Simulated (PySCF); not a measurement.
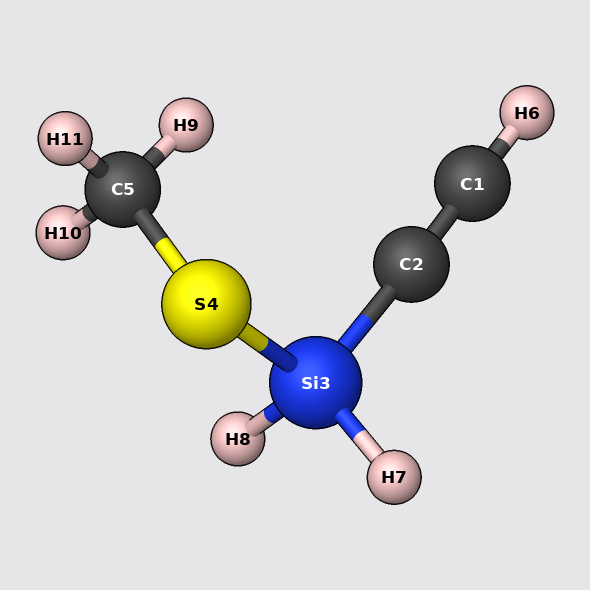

Every bond is drawn as one stick. Computed geometry: PBE0-D3(BJ)/def2-SVP optimisation. No frequency run is at hand to confirm it as a minimum. Method: PBE0/pcSseg-1 (PySCF 2.14.0).

> Which bond has the highest Mayer bond order?

C1–C2, 2.56, at a length of 1.217 Å.

List the Mayer bond orders of C1–C2, C1–H6, C2–Si3, Si3–S4, Si3–H7, Si3–H8, S4–C5, C5–H9, C5–H10, C5–H11.

| bond | Mayer order | length (Å) |
| --- | --- | --- |
| C1–C2 | 2.56 | 1.217 |
| C1–H6 | 1.07 | 1.076 |
| C2–Si3 | 0.91 | 1.836 |
| Si3–S4 | 0.99 | 2.135 |
| Si3–H7 | 0.94 | 1.488 |
| Si3–H8 | 0.92 | 1.493 |
| S4–C5 | 1.00 | 1.822 |
| C5–H9 | 0.94 | 1.099 |
| C5–H10 | 0.95 | 1.099 |
| C5–H11 | 0.96 | 1.098 |

Time and hardware: the PBE0/pcSseg-1 NMR shielding run behind this (11 atoms in its input) took 11 s of wall time on one thread (processor not recorded).
